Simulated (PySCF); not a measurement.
## Geometry relaxation, with input and output: AlHF (part 2 of 3)

AlHF, multiplicity 2, SMILES [F][AlH]; CAM-B3LYP/6-31G*, UKS (PySCF 2.14.0). The geometry comes from this level: PBE0-D4/def2-TZVP.

Geometry of the input (Å):
```
F  0.9071  0.8932  0.5856
Al -0.4325  0.3180  -0.1995
H  -0.4854  -1.2761  -0.3993
```

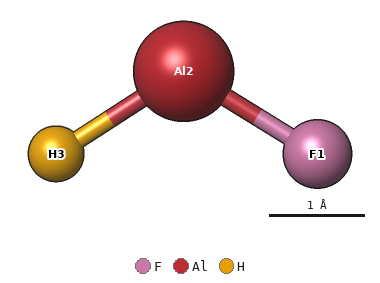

The structure as given in the input (ball-and-stick view, seen on its broad side; atoms are numbered from 1 in the order of the input). Sticks mark near contacts.

Output, continued
```
----------------------------------------------
cycle 14: E = -342.845360704  dE = 9.08454e-09  norm(grad) = 4.94601e-05
Step   13 : Displace = 3.699e-05/4.099e-05 (rms/max) Trust = 3.998e-05 (-) Grad = 2.210e-05/3.001e-05 (rms/max) E (change) = -342.8453607041 (+9.085e-09) Quality = -0.089
Eigenvalues below 1.0000e-05 (-6.6895e-05) - returning guess
Hessian Eigenvalues: 5.00000e-02 5.00000e-02 5.00000e-02 ... 1.27433e-01 1.60000e-01 4.16946e-01

Geometry optimization cycle 15
Cartesian coordinates (Angstrom)
 Atom        New coordinates             dX        dY        dZ
   F   0.923461   0.888710   0.598333    0.000009  0.000011  0.000008
  Al  -0.419732   0.325239  -0.190369    0.000013 -0.000004  0.000007
   H  -0.486303  -1.272237  -0.400512   -0.000022 -0.000007 -0.000015
converged SCF energy = -342.845360705204  <S^2> = 0.75392798  2S+1 = 2.0039241
--------------- DFUKS_Scanner gradients ---------------
         x                y                z
0 F    -0.0000196130     0.0000036076    -0.0000218125
1 Al    -0.0000280407    -0.0000117758    -0.0000162967
2 H     0.0000080425     0.0000121512     0.0000055717
----------------------------------------------
cycle 15: E = -342.845360705  dE = -1.05666e-09  norm(grad) = 4.80352e-05
Step   14 : Displace = 1.865e-05/2.107e-05 (rms/max) Trust = 1.849e-05 (-) Grad = 2.074e-05/2.810e-05 (rms/max) E (change) = -342.8453607052 (-1.057e-09) Quality = 0.446
Hessian Eigenvalues: 4.15948e-02 5.00000e-02 5.00000e-02 ... 1.30004e-01 1.30963e-01 4.19044e-01

Geometry optimization cycle 16
Cartesian coordinates (Angstrom)
 Atom        New coordinates             dX        dY        dZ
   F   0.923471   0.888719   0.598341    0.000010  0.000010  0.000009
  Al  -0.419718   0.325235  -0.190362    0.000014 -0.000004  0.000007
   H  -0.486326  -1.272243  -0.400528   -0.000023 -0.000006 -0.000016
converged SCF energy = -342.845360706111  <S^2> = 0.75392803  2S+1 = 2.0039242
--------------- DFUKS_Scanner gradients ---------------
         x                y                z
0 F    -0.0000189471     0.0000052668    -0.0000212569
1 Al    -0.0000274543    -0.0000119609    -0.0000160261
2 H     0.0000067858     0.0000106628     0.0000047438
----------------------------------------------
cycle 16: E = -342.845360706  dE = -9.07903e-10  norm(grad) = 4.66313e-05
Step   15 : Displace = 1.867e-05/2.105e-05 (rms/max) Trust = 1.849e-05 (=) Grad = 1.934e-05/2.614e-05 (rms/max) E (change) = -342.8453607061 (-9.079e-10) Quality = 0.398
Hessian Eigenvalues: 4.07755e-02 5.00000e-02 5.00000e-02 ... 1.29767e-01 1.36644e-01 4.18730e-01

Geometry optimization cycle 17
Cartesian coordinates (Angstrom)
 Atom        New coordinates             dX        dY        dZ
   F   0.923481   0.888728   0.598350    0.000010  0.000009  0.000009
  Al  -0.419704   0.325232  -0.190355    0.000014 -0.000003  0.000008
   H  -0.486351  -1.272249  -0.400545   -0.000024 -0.000005 -0.000017
converged SCF energy = -342.845360706857  <S^2> = 0.75392806  2S+1 = 2.0039242
--------------- DFUKS_Scanner gradients ---------------
         x                y                z
0 F    -0.0000182380     0.0000069442    -0.0000206896
1 Al    -0.0000269721    -0.0000123105    -0.0000158071
2 H     0.0000055970     0.0000093233     0.0000039567
----------------------------------------------
cycle 17: E = -342.845360707  dE = -7.45331e-10  norm(grad) = 4.55161e-05
Step   16 : Displace = 1.874e-05/2.109e-05 (rms/max) Trust = 1.849e-05 (=) Grad = 1.808e-05/2.433e-05 (rms/max) E (change) = -342.8453607069 (-7.453e-10) Quality = 0.343
Hessian Eigenvalues: 3.91954e-02 5.00000e-02 5.00000e-02 ... 1.30454e-01 1.32658e-01 4.23858e-01

Geometry optimization cycle 18
Cartesian coordinates (Angstrom)
 Atom        New coordinates             dX        dY        dZ
   F   0.923492   0.888736   0.598360    0.000011  0.000008  0.000009
  Al  -0.419690   0.325229  -0.190346    0.000015 -0.000003  0.000008
   H  -0.486376  -1.272253  -0.400562   -0.000025 -0.000005 -0.000017
converged SCF energy = -342.845360707444  <S^2> = 0.75392808  2S+1 = 2.0039242
--------------- DFUKS_Scanner gradients ---------------
         x                y                z
0 F    -0.0000181734     0.0000083795    -0.0000204949
1 Al    -0.0000256761    -0.0000120755    -0.0000150789
2 H     0.0000042345     0.0000076408     0.0000030353
----------------------------------------------
cycle 18: E = -342.845360707  dE = -5.87079e-10  norm(grad) = 4.40285e-05
Step   17 : Displace = 1.879e-05/2.113e-05 (rms/max) Trust = 1.849e-05 (=) Grad = 1.647e-05/2.223e-05 (rms/max) E (change) = -342.8453607074 (-5.871e-10) Quality = 0.283
Hessian Eigenvalues: 3.88628e-02 5.00000e-02 5.00000e-02 ... 1.29745e-01 1.52982e-01 4.19762e-01

Geometry optimization cycle 19
Cartesian coordinates (Angstrom)
 Atom        New coordinates             dX        dY        dZ
   F   0.923504   0.888742   0.598370    0.000012  0.000006  0.000010
  Al  -0.419675   0.325226  -0.190338    0.000015 -0.000002  0.000008
   H  -0.486403  -1.272257  -0.400581   -0.000027 -0.000004 -0.000019
converged SCF energy = -342.845360707932  <S^2> = 0.75392812  2S+1 = 2.0039243
--------------- DFUKS_Scanner gradients ---------------
         x                y                z
0 F    -0.0000176240     0.0000100300    -0.0000200149
1 Al    -0.0000250623    -0.0000124661    -0.0000147978
2 H     0.0000030695     0.0000063767     0.0000022736
----------------------------------------------
cycle 19: E = -342.845360708  dE = -4.87717e-10  norm(grad) = 4.32383e-05
Step   18 : Displace = 1.900e-05/2.132e-05 (rms/max) Trust = 1.849e-05 (=) Grad = 1.532e-05/2.054e-05 (rms/max) E (change) = -342.8453607079 (-4.877e-10) Quality = 0.245
Hessian Eigenvalues: 3.52046e-02 5.00000e-02 5.00000e-02 ... 1.30792e-01 1.40429e-01 4.27676e-01

Geometry optimization cycle 20
Cartesian coordinates (Angstrom)
 Atom        New coordinates             dX        dY        dZ
   F   0.923510   0.888745   0.598375    0.000006  0.000003  0.000005
  Al  -0.419667   0.325225  -0.190334    0.000008 -0.000001  0.000004
   H  -0.486417  -1.272258  -0.400591   -0.000014 -0.000002 -0.000010
converged SCF energy = -342.845360708103  <S^2> = 0.75392812  2S+1 = 2.0039243
--------------- DFUKS_Scanner gradients ---------------
         x                y                z
0 F    -0.0000175438     0.0000107586    -0.0000198918
1 Al    -0.0000245232    -0.0000125187    -0.0000145103
2 H     0.0000024484     0.0000056935     0.0000018611
----------------------------------------------
cycle 20: E = -342.845360708  dE = -1.71497e-10  norm(grad) = 4.27755e-05
Step   19 : Displace = 9.374e-06/1.052e-05 (rms/max) Trust = 9.247e-06 (-) Grad = 1.466e-05/1.964e-05 (rms/max) E (change) = -342.8453607081 (-1.715e-10) Quality = 0.180
Hessian Eigenvalues: 3.50806e-02 5.00000e-02 5.00000e-02 ... 1.30820e-01 1.50945e-01 4.27360e-01

Geometry optimization cycle 21
Cartesian coordinates (Angstrom)
 Atom        New coordinates             dX        dY        dZ
   F   0.923513   0.888746   0.598378    0.000003  0.000001  0.000003
  Al  -0.419663   0.325225  -0.190331    0.000004 -0.000000  0.000002
   H  -0.486424  -1.272259  -0.400596   -0.000007 -0.000001 -0.000005
converged SCF energy = -342.845360708171  <S^2> = 0.75392813  2S+1 = 2.0039243
--------------- DFUKS_Scanner gradients ---------------
         x                y                z
0 F    -0.0000176042     0.0000110913    -0.0000198871
1 Al    -0.0000241291    -0.0000124399    -0.0000142898
2 H     0.0000021127     0.0000052809     0.0000016369
----------------------------------------------
cycle 21: E = -342.845360708  dE = -6.83258e-11  norm(grad) = 4.24808e-05
Step   20 : Displace = 4.667e-06/5.234e-06 (rms/max) Trust = 4.623e-06 (-) Grad = 1.427e-05/1.916e-05 (rms/max) E (change) = -342.8453607082 (-6.833e-11) Quality = 0.147
Hessian Eigenvalues: 3.51370e-02 5.00000e-02 5.00000e-02 ... 1.30070e-01 1.64994e-01 4.24541e-01

Geometry optimization cycle 22
Cartesian coordinates (Angstrom)
 Atom        New coordinates             dX        dY        dZ
   F   0.923516   0.888747   0.598380    0.000003  0.000001  0.000002
  Al  -0.419660   0.325225  -0.190330    0.000003 -0.000000  0.000002
   H  -0.486430  -1.272260  -0.400600   -0.000006 -0.000001 -0.000004
converged SCF energy = -342.845360708209  <S^2> = 0.75392814  2S+1 = 2.0039243
--------------- DFUKS_Scanner gradients ---------------
         x                y                z
0 F    -0.0000174146     0.0000114670    -0.0000197437
1 Al    -0.0000241177    -0.0000126573    -0.0000143112
2 H     0.0000019148     0.0000051205     0.0000015131
----------------------------------------------
cycle 22: E = -342.845360708  dE = -3.75167e-11  norm(grad) = 4.24668e-05
Step   21 : Displace = 4.040e-06/4.528e-06 (rms/max) Trust = 4.000e-06 (-) Grad = 1.413e-05/1.889e-05 (rms/max) E (change) = -342.8453607082 (-3.752e-11) Quality = 0.094
Hessian Eigenvalues: 3.51370e-02 5.00000e-02 5.00000e-02 ... 1.30070e-01 1.64994e-01 4.24541e-01

Geometry optimization cycle 23
Cartesian coordinates (Angstrom)
 Atom        New coordinates             dX        dY        dZ
   F   0.923519   0.888747   0.598383    0.000003  0.000001  0.000002
  Al  -0.419656   0.325224  -0.190328    0.000003 -0.000000  0.000002
   H  -0.486436  -1.272260  -0.400604   -0.000006 -0.000000 -0.000004
converged SCF energy = -342.845360708273  <S^2> = 0.75392815  2S+1 = 2.0039243
--------------- DFUKS_Scanner gradients ---------------
         x                y                z
0 F    -0.0000175413     0.0000117265    -0.0000197829
1 Al    -0.0000236753    -0.0000125147    -0.0000140556
2 H     0.0000015971     0.0000047174     0.0000012978
----------------------------------------------
cycle 23: E = -342.845360708  dE = -6.44604e-11  norm(grad) = 4.21635e-05
Step   22 : Displace = 4.041e-06/4.529e-06 (rms/max) Trust = 4.000e-06 (=) Grad = 1.374e-05/1.843e-05 (rms/max) E (change) = -342.8453607083 (-6.446e-11) Quality = 0.162
Hessian Eigenvalues: 3.49042e-02 5.00000e-02 5.00000e-02 ... 1.29867e-01 1.80792e-01 4.24662e-01

Geometry optimization cycle 24
Cartesian coordinates (Angstrom)
 Atom        New coordinates             dX        dY        dZ
   F   0.923522   0.888748   0.598385    0.000003  0.000001  0.000003
  Al  -0.419653   0.325224  -0.190326    0.000003 -0.000000  0.000002
   H  -0.486442  -1.272261  -0.400609   -0.000006 -0.000000 -0.000004
converged SCF energy = -342.84536070831  <S^2> = 0.75392815  2S+1 = 2.0039243
--------------- DFUKS_Scanner gradients ---------------
         x                y                z
0 F    -0.0000175265     0.0000120363    -0.0000197404
1 Al    -0.0000234203    -0.0000125308    -0.0000139208
2 H     0.0000013285     0.0000044232     0.0000011197
----------------------------------------------
cycle 24: E = -342.845360708  dE = -3.68914e-11  norm(grad) = 4.19957e-05
Step   23 : Displace = 4.052e-06/4.538e-06 (rms/max) Trust = 4.000e-06 (=) Grad = 1.347e-05/1.806e-05 (rms/max) E (change) = -342.8453607083 (-3.689e-11) Quality = 0.093
Hessian Eigenvalues: 3.49042e-02 5.00000e-02 5.00000e-02 ... 1.29867e-01 1.80792e-01 4.24662e-01

Geometry optimization cycle 25
Cartesian coordinates (Angstrom)
 Atom        New coordinates             dX        dY        dZ
   F   0.923525   0.888748   0.598388    0.000003  0.000001  0.000003
  Al  -0.419649   0.325224  -0.190324    0.000003 -0.000000  0.000002
   H  -0.486449  -1.272261  -0.400613   -0.000006 -0.000000 -0.000005
converged SCF energy = -342.845360708341  <S^2> = 0.75392815  2S+1 = 2.0039243
--------------- DFUKS_Scanner gradients ---------------
         x                y                z
0 F    -0.0000175424     0.0000123362    -0.0000197187
1 Al    -0.0000231251    -0.0000125168    -0.0000137583
2 H     0.0000010508     0.0000041097     0.0000009350
----------------------------------------------
cycle 25: E = -342.845360708  dE = -3.02975e-11  norm(grad) = 4.18132e-05
Step   24 : Displace = 4.054e-06/4.539e-06 (rms/max) Trust = 4.000e-06 (=) Grad = 1.317e-05/1.767e-05 (rms/max) E (change) = -342.8453607083 (-3.030e-11) Quality = 0.077
Hessian Eigenvalues: 3.49042e-02 5.00000e-02 5.00000e-02 ... 1.29867e-01 1.80792e-01 4.24662e-01

Geometry optimization cycle 26
Cartesian coordinates (Angstrom)
 Atom        New coordinates             dX        dY        dZ
   F   0.923528   0.888749   0.598391    0.000003  0.000000  0.000003
  Al  -0.419646   0.325224  -0.190322    0.000004 -0.000000  0.000002
   H  -0.486455  -1.272261  -0.400618   -0.000007 -0.000000 -0.000005
converged SCF energy = -342.845360708361  <S^2> = 0.75392816  2S+1 = 2.0039243
--------------- DFUKS_Scanner gradients ---------------
         x                y                z
0 F    -0.0000175079     0.0000126532    -0.0000196661
1 Al    -0.0000229049    -0.0000125700    -0.0000136450
2 H     0.0000007964     0.0000038439     0.0000007681
----------------------------------------------
cycle 26: E = -342.845360708  dE = -2.08047e-11  norm(grad) = 4.16919e-05
Step   25 : Displace = 4.056e-06/4.539e-06 (rms/max) Trust = 4.000e-06 (=) Grad = 1.293e-05/1.733e-05 (rms/max) E (change) = -342.8453607084 (-2.080e-11) Quality = 0.053
Hessian Eigenvalues: 3.49042e-02 5.00000e-02 5.00000e-02 ... 1.29867e-01 1.80792e-01 4.24662e-01

Geometry optimization cycle 27
Cartesian coordinates (Angstrom)
 Atom        New coordinates             dX        dY        dZ
   F   0.923531   0.888749   0.598393    0.000003  0.000000  0.000003
  Al  -0.419642   0.325224  -0.190319    0.000004 -0.000000  0.000002
   H  -0.486462  -1.272261  -0.400623   -0.000007 -0.000000 -0.000005
converged SCF energy = -342.845360708375  <S^2> = 0.75392816  2S+1 = 2.0039243
--------------- DFUKS_Scanner gradients ---------------
         x                y                z
0 F    -0.0000176180     0.0000129196    -0.0000196955
1 Al    -0.0000224869    -0.0000124596    -0.0000134059
2 H     0.0000004872     0.0000034687     0.0000005596
----------------------------------------------
cycle 27: E = -342.845360708  dE = -1.3813e-11  norm(grad) = 4.14538e-05
Step   26 : Displace = 4.058e-06/4.540e-06 (rms/max) Trust = 4.000e-06 (=) Grad = 1.258e-05/1.690e-05 (rms/max) E (change) = -342.8453607084 (-1.381e-11) Quality = 0.035
Hessian Eigenvalues: 3.19858e-02 5.00000e-02 5.00000e-02 ... 1.30287e-01 1.89604e-01 4.24056e-01

Geometry optimization cycle 28
Cartesian coordinates (Angstrom)
 Atom        New coordinates             dX        dY        dZ
   F   0.923534   0.888749   0.598396    0.000003  0.000000  0.000003
  Al  -0.419639   0.325224  -0.190317    0.000004 -0.000000  0.000002
   H  -0.486469  -1.272261  -0.400628   -0.000007 -0.000000 -0.000005
converged SCF energy = -342.845360708357  <S^2> = 0.75392817  2S+1 = 2.0039243
--------------- DFUKS_Scanner gradients ---------------
         x                y                z
0 F    -0.0000174182     0.0000132991    -0.0000195467
1 Al    -0.0000225056    -0.0000127221    -0.0000134439
2 H     0.0000003042     0.0000033498     0.0000004475
----------------------------------------------
cycle 28: E = -342.845360708  dE = 1.79057e-11  norm(grad) = 4.15084e-05
Step   27 : Displace = 4.065e-06/4.544e-06 (rms/max) Trust = 4.000e-06 (=) Grad = 1.248e-05/1.667e-05 (rms/max) E (change) = -342.8453607084 (+1.791e-11) Quality = -0.045
Hessian Eigenvalues: 3.19858e-02 5.00000e-02 5.00000e-02 ... 1.30287e-01 1.89604e-01 4.24056e-01

Geometry optimization cycle 29
Cartesian coordinates (Angstrom)
 Atom        New coordinates             dX        dY        dZ
   F   0.923538   0.888749   0.598399    0.000003 -0.000000  0.000003
  Al  -0.419635   0.325224  -0.190315    0.000004  0.000000  0.000002
   H  -0.486476  -1.272261  -0.400633   -0.000007  0.000000 -0.000005
converged SCF energy = -342.84536070839  <S^2> = 0.75392817  2S+1 = 2.0039243
--------------- DFUKS_Scanner gradients ---------------
         x                y                z
0 F    -0.0000176192     0.0000135328    -0.0000196297
1 Al    -0.0000219683    -0.0000125299    -0.0000131335
2 H    -0.0000000291     0.0000029230     0.0000002211
----------------------------------------------
cycle 29: E = -342.845360708  dE = -3.25144e-11  norm(grad) = 4.12261e-05
Step   28 : Displace = 4.065e-06/4.546e-06 (rms/max) Trust = 4.000e-06 (=) Grad = 1.208e-05/1.621e-05 (rms/max) E (change) = -342.8453607084 (-3.251e-11) Quality = 0.082
Hessian Eigenvalues: 3.13511e-02 5.00000e-02 5.00000e-02 ... 1.30064e-01 2.07113e-01 4.25255e-01

Geometry optimization cycle 30
Cartesian coordinates (Angstrom)
 Atom        New coordinates             dX        dY        dZ
   F   0.923541   0.888749   0.598402    0.000004 -0.000000  0.000003
  Al  -0.419631   0.325224  -0.190313    0.000004  0.000000  0.000002
   H  -0.486483  -1.272261  -0.400638   -0.000007  0.000000 -0.000005
converged SCF energy = -342.845360708381  <S^2> = 0.75392817  2S+1 = 2.0039243
--------------- DFUKS_Scanner gradients ---------------
         x                y                z
0 F    -0.0000176417     0.0000138334    -0.0000196091
1 Al    -0.0000216785    -0.0000125403    -0.0000129758
2 H    -0.0000003005     0.0000026350     0.0000000419
----------------------------------------------
cycle 30: E = -342.845360708  dE = 9.15179e-12  norm(grad) = 4.11063e-05
Step   29 : Displace = 4.080e-06/4.557e-06 (rms/max) Trust = 4.000e-06 (=) Grad = 1.182e-05/1.586e-05 (rms/max) E (change) = -342.8453607084 (+9.152e-12) Quality = -0.023
Hessian Eigenvalues: 3.13511e-02 5.00000e-02 5.00000e-02 ... 1.30064e-01 2.07113e-01 4.25255e-01
```

Run time: the PySCF run behind this (3 atoms in its input) took 81 s (wall time) on one thread of Arm Neoverse V2. The host was shared, so the time is rough.
